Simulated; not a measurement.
# C3H4ClFO: shift of H9 from C5 to O6

Wanted: the energy profile along the shift of H9 from C5 to O6, from relaxed end points and a band of images. SMILES of the start: FC1(Cl)CCO1.

All numbers below are computed with an electronic-structure code (UKS r2SCAN-D4/STO-3G).

## 1. The structure to begin with

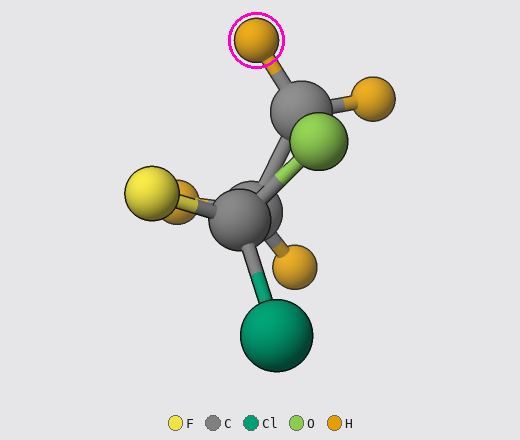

The starting structure, seen from a free direction (fluorine yellow, carbon grey, chlorine teal, oxygen green, hydrogen amber). Ringed: H9.

As a file:

```xyz
10

F    -0.8476   -1.3508    1.2825
C     0.1784   -0.7957    0.6318
Cl    1.5414   -1.8713    0.7795
C    -0.0415   -0.2245   -0.7717
C    -0.1756    1.1004   -0.0682
O     0.4883    0.5668    1.1069
H     0.7255   -0.3170   -1.4896
H    -1.0140   -0.5541   -1.2244
H    -1.1764    1.4825    0.2444
H     0.4045    1.9126   -0.4881
```

## 2. Relaxing end A

File input.yaml:

```yaml
crystal:
  periodic: [false, false, false]
  atoms:
    - { symbol: F, position_ang: [-0.8476, -1.3508, 1.2825] }
    - { symbol: C, position_ang: [0.1784, -0.7957, 0.6318] }
    - { symbol: Cl, position_ang: [1.5414, -1.8713, 0.7795] }
    - { symbol: C, position_ang: [-0.0415, -0.2245, -0.7717] }
    - { symbol: C, position_ang: [-0.1756, 1.1004, -0.0682] }
    - { symbol: O, position_ang: [0.4883, 0.5668, 1.1069] }
    - { symbol: H, position_ang: [0.7255, -0.317, -1.4896] }
    - { symbol: H, position_ang: [-1.014, -0.5541, -1.2244] }
    - { symbol: H, position_ang: [-1.1764, 1.4825, 0.2444] }
    - { symbol: H, position_ang: [0.4045, 1.9126, -0.4881] }
magnetization:
  spin_polarized: true
basis:
  gaussian: { orbitals: STO-3G }
hamiltonian:
  xc: r2scan
  dispersion: d4
relax:
  f_tol: 0.02
  max_steps: 50
```

Started as:

```sh
$ dft run input.yaml --threads 1 --pin off --max-ram 2048MiB --backend cpu --events-out ev --progress --plain --runs-dir out
```

The program printed:

```text
Warning: RAYON_NUM_THREADS=1 ignored (pool sized by the plan → 1); use --threads N
The last accepted step is kept in <dir> (removed where the run ends without a failure and the disk answers)
Engine: dft, x86_64-unknown-linux-gnu
Functional definition: r2SCAN
  parameter k0 = 0.174
  parameter k1 = 0.065
  parameter a1 = 4.9479
  exchange = r2scan_x(k0 = k0, k1 = k1, a1 = a1)
  correlation = r2scan_c
573 factors; integrals over basis functions are off by at most 1.2e-5 eV
mean field evaluation 1: about -20213.7210 eV, gradient 2.1e1 eV
mean field evaluation 2: about -20209.5316 eV, gradient 3.6e1 eV
mean field evaluation 4: about -20216.3755 eV, gradient 1.2e0 eV
mean field evaluation 8: about -20216.2703 eV, gradient 1.9e-2 eV
mean field -20216.27033803 eV, -742.9342318424 hartree, gradient 8.5e-5 eV, S^2 0.000000; 0 other end points of the search recorded, 0 dependent functions left out
the calculation of the forces begins
reference -20216.27034323 eV, -742.9342320334 hartree; 28, 28 occupied and 10, 10 virtual orbitals, 573 factors
relax step   1: F+E_penalty+E_count = -20216.32358884 eV  Δ(F+E_penalty+E_count) = +0.000e0 eV  max|allowed force component| = 4.970e0 eV/Å  Δτ_max = 0.0000 Å  (25 SCF iters, accepted)
these checks for a lower state are left out or cut short: starts, cluster_reference, orbital_swaps, neighbouring_geometries, increment
573 factors; integrals over basis functions are off by at most 2.2e-5 eV
mean field evaluation 16: about -20217.1320 eV, gradient 1.4e-3 eV
mean field -20217.00431654 eV, -742.9612050553 hartree, gradient 1.3e-5 eV, S^2 0.000000; 0 other end points of the search recorded, 0 dependent functions left out
the calculation of the forces begins
reference -20217.00432191 eV, -742.9612052524 hartree; 28, 28 occupied and 10, 10 virtual orbitals, 573 factors
relax step   2: F+E_penalty+E_count = -20217.05707774 eV  Δ(F+E_penalty+E_count) = -7.335e-1 eV  max|allowed force component| = 1.407e0 eV/Å  Δτ_max = 0.1733 Å  (34 SCF iters, accepted)
these checks for a lower state are left out or cut short: starts, cluster_reference, orbital_swaps, neighbouring_geometries, increment
573 factors; integrals over basis functions are off by at most 1.8e-5 eV
mean field -20217.10580315 eV, -742.9649346191 hartree, gradient 1.3e-5 eV, S^2 0.000000; 0 other end points of the search recorded, 0 dependent functions left out
the calculation of the forces begins
reference -20217.10580847 eV, -742.9649348148 hartree; 28, 28 occupied and 10, 10 virtual orbitals, 573 factors
relax step   3: F+E_penalty+E_count = -20217.15839195 eV  Δ(F+E_penalty+E_count) = -1.013e-1 eV  max|allowed force component| = 8.588e-1 eV/Å  Δτ_max = 0.0765 Å  (29 SCF iters, accepted)
these checks for a lower state are left out or cut short: starts, cluster_reference, orbital_swaps, neighbouring_geometries, increment
573 factors; integrals over basis functions are off by at most 1.7e-5 eV
mean field evaluation 32: about -20217.1260 eV, gradient 1.6e-1 eV
mean field -20217.12620909 eV, -742.9656845236 hartree, gradient 1.2e-5 eV, S^2 0.000000; 0 other end points of the search recorded, 0 dependent functions left out
the calculation of the forces begins
reference -20217.12621435 eV, -742.9656847170 hartree; 28, 28 occupied and 10, 10 virtual orbitals, 573 factors
relax step   4: F+E_penalty+E_count = -20217.17897218 eV  Δ(F+E_penalty+E_count) = -2.058e-2 eV  max|allowed force component| = 1.309e0 eV/Å  Δτ_max = 0.1689 Å  (33 SCF iters, accepted)
these checks for a lower state are left out or cut short: starts, cluster_reference, orbital_swaps, neighbouring_geometries, increment
573 factors; integrals over basis functions are off by at most 1.8e-5 eV
mean field -20217.18060563 eV, -742.9676835597 hartree, gradient 1.3e-5 eV, S^2 0.000000; 0 other end points of the search recorded, 0 dependent functions left out
the calculation of the forces begins
reference -20217.18061085 eV, -742.9676837515 hartree; 28, 28 occupied and 10, 10 virtual orbitals, 573 factors
relax step   5: F+E_penalty+E_count = -20217.23334430 eV  Δ(F+E_penalty+E_count) = -5.437e-2 eV  max|allowed force component| = 3.251e-1 eV/Å  Δτ_max = 0.1998 Å  (33 SCF iters, accepted)
these checks for a lower state are left out or cut short: starts, cluster_reference, orbital_swaps, neighbouring_geometries, increment
573 factors; integrals over basis functions are off by at most 1.8e-5 eV
mean field -20217.19331774 eV, -742.9681507211 hartree, gradient 1.4e-5 eV, S^2 0.000000; 0 other end points of the search recorded, 0 dependent functions left out
the calculation of the forces begins
reference -20217.19332297 eV, -742.9681509133 hartree; 28, 28 occupied and 10, 10 virtual orbitals, 573 factors
relax step   6: F+E_penalty+E_count = -20217.24610619 eV  Δ(F+E_penalty+E_count) = -1.276e-2 eV  max|allowed force component| = 8.217e-2 eV/Å  Δτ_max = 0.0637 Å  (29 SCF iters, accepted)
these checks for a lower state are left out or cut short: starts, cluster_reference, orbital_swaps, neighbouring_geometries, increment
573 factors; integrals over basis functions are off by at most 1.8e-5 eV
mean field -20217.19573584 eV, -742.9682395846 hartree, gradient 1.3e-5 eV, S^2 0.000000; 0 other end points of the search recorded, 0 dependent functions left out
the calculation of the forces begins
reference -20217.19574105 eV, -742.9682397760 hartree; 28, 28 occupied and 10, 10 virtual orbitals, 573 factors
relax step   7: F+E_penalty+E_count = -20217.24854110 eV  Δ(F+E_penalty+E_count) = -2.435e-3 eV  max|allowed force component| = 1.280e-1 eV/Å  Δτ_max = 0.0421 Å  (29 SCF iters, accepted)
these checks for a lower state are left out or cut short: starts, cluster_reference, orbital_swaps, neighbouring_geometries, increment
573 factors; integrals over basis functions are off by at most 1.8e-5 eV
mean field evaluation 64: about -20217.1969 eV, gradient 1.2e-5 eV
mean field -20217.19689455 eV, -742.9682821664 hartree, gradient 1.3e-5 eV, S^2 0.000000; 0 other end points of the search recorded, 0 dependent functions left out
the calculation of the forces begins
reference -20217.19689975 eV, -742.9682823577 hartree; 28, 28 occupied and 10, 10 virtual orbitals, 573 factors
relax step   8: F+E_penalty+E_count = -20217.24973274 eV  Δ(F+E_penalty+E_count) = -1.192e-3 eV  max|allowed force component| = 8.896e-2 eV/Å  Δτ_max = 0.0248 Å  (29 SCF iters, accepted)
these checks for a lower state are left out or cut short: starts, cluster_reference, orbital_swaps, neighbouring_geometries, increment
573 factors; integrals over basis functions are off by at most 2.1e-5 eV
mean field -20217.19713208 eV, -742.9682908955 hartree, gradient 1.3e-5 eV, S^2 0.000000; 0 other end points of the search recorded, 0 dependent functions left out
the calculation of the forces begins
reference -20217.19713728 eV, -742.9682910867 hartree; 28, 28 occupied and 10, 10 virtual orbitals, 573 factors
relax step   9: F+E_penalty+E_count = -20217.24999146 eV  Δ(F+E_penalty+E_count) = -2.587e-4 eV  max|allowed force component| = 2.728e-2 eV/Å  Δτ_max = 0.0150 Å  (30 SCF iters, accepted)
these checks for a lower state are left out or cut short: starts, cluster_reference, orbital_swaps, neighbouring_geometries, increment
573 factors; integrals over basis functions are off by at most 2.0e-5 eV
mean field -20217.19719663 eV, -742.9682932678 hartree, gradient 1.7e-5 eV, S^2 0.000000; 0 other end points of the search recorded, 0 dependent functions left out
the calculation of the forces begins
reference -20217.19720184 eV, -742.9682934590 hartree; 28, 28 occupied and 10, 10 virtual orbitals, 573 factors
relax step  10: F+E_penalty+E_count = -20217.25005212 eV  Δ(F+E_penalty+E_count) = -6.066e-5 eV  max|allowed force component| = 1.595e-2 eV/Å  Δτ_max = 0.0024 Å  (24 SCF iters, accepted)
573 factors; integrals over basis functions are off by at most 2.0e-5 eV
mean field -20217.19719663 eV, -742.9682932678 hartree, gradient 1.7e-5 eV, S^2 0.000000; 1 other end points of the search recorded, 0 dependent functions left out
the calculation of the forces begins
reference -20217.19720184 eV, -742.9682934590 hartree; 28, 28 occupied and 10, 10 virtual orbitals, 573 factors
Total energy: -20217.25005732 eV, -742.9702358623 hartree
Atom 0 at    -0.693695    -1.754956     1.241739 Å, force    -0.004405    -0.003104    -0.000211 eV/Å
Atom 1 at     0.103150    -0.813866     0.660768 Å, force     0.015949    -0.004635     0.007016 eV/Å
Atom 2 at     1.915055    -1.493870     0.736233 Å, force    -0.003504    -0.001146    -0.002715 eV/Å
Atom 3 at    -0.227016    -0.234086    -0.769459 Å, force    -0.006772     0.000135    -0.006172 eV/Å
Atom 4 at    -0.104404     1.151506    -0.065794 Å, force     0.003072    -0.002840     0.002660 eV/Å
Atom 5 at    -0.002920     0.505000     1.294615 Å, force    -0.006292     0.010425    -0.002086 eV/Å
Atom 6 at     0.513285    -0.460235    -1.550600 Å, force     0.000775     0.000324    -0.000496 eV/Å
Atom 7 at    -1.247845    -0.481471    -1.101648 Å, force     0.000082    -0.000677     0.000193 eV/Å
Atom 8 at    -0.990175     1.815732    -0.125057 Å, force    -0.000267    -0.000795     0.000069 eV/Å
Atom 9 at     0.817564     1.715148    -0.317698 Å, force     0.001363     0.002312     0.001743 eV/Å
Dipole moment:    -0.525398     0.331512    -0.415909 e Å
```

Wall time 37 s (1 thread of an x86-64 CPU, shared host); peak memory 0.26 GiB.

The steps of the relaxation:

```csv
step,energy from step 1 (eV),largest force component (eV/Å)
1,0.0000,4.9697
2,-0.7335,1.4070
3,-0.8348,0.8588
4,-0.8554,1.3085
5,-0.9098,0.3251
6,-0.9225,0.0822
7,-0.9250,0.1280
8,-0.9261,0.0890
9,-0.9264,0.0273
10,-0.9265,0.0159
```

Step 1 is the start.

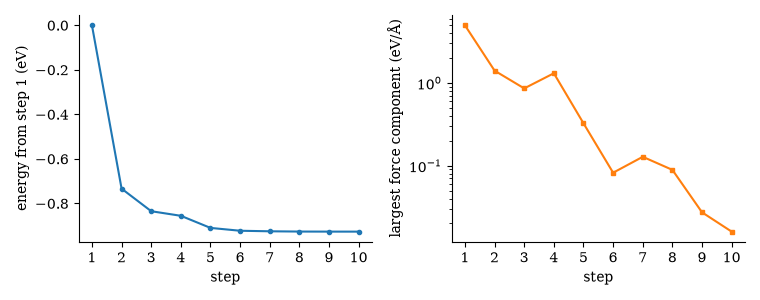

Energy and largest force along the relaxation.

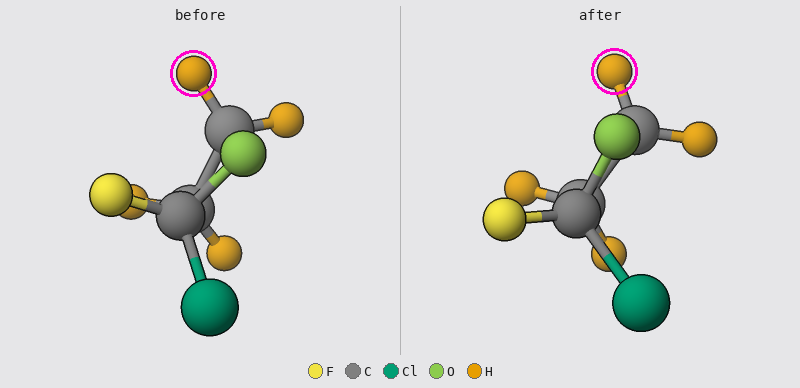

The structure before (left) and after (right), drawn at the same scale.

After: Bond lengths: F1–C2 1.363 Å, C2–Cl3 1.937 Å, C2–C4 1.578 Å, C4–C5 1.559 Å, C2–O6 1.467 Å, C5–O6 1.510 Å, C4–H7 1.100 Å, C4–H8 1.102 Å, C5–H9 1.109 Å, C5–H10 1.110 Å. Angles (14 of 19 angles, heavy atoms first): F1–C2–Cl3 106.7°, F1–C2–C4 121.2°, F1–C2–O6 113.2°, Cl3–C2–C4 111.1°, Cl3–C2–O6 111.5°, C4–C2–O6 92.6°, C2–C4–C5 84.3°, C4–C5–O6 91.8°, C2–O6–C5 90.0°, C2–C4–H7 115.3°, C2–C4–H8 112.6°, C5–C4–H7 116.8°, C5–C4–H8 114.1°, C4–C5–H9 116.5°.

(Part 1 of 4 ends here.)
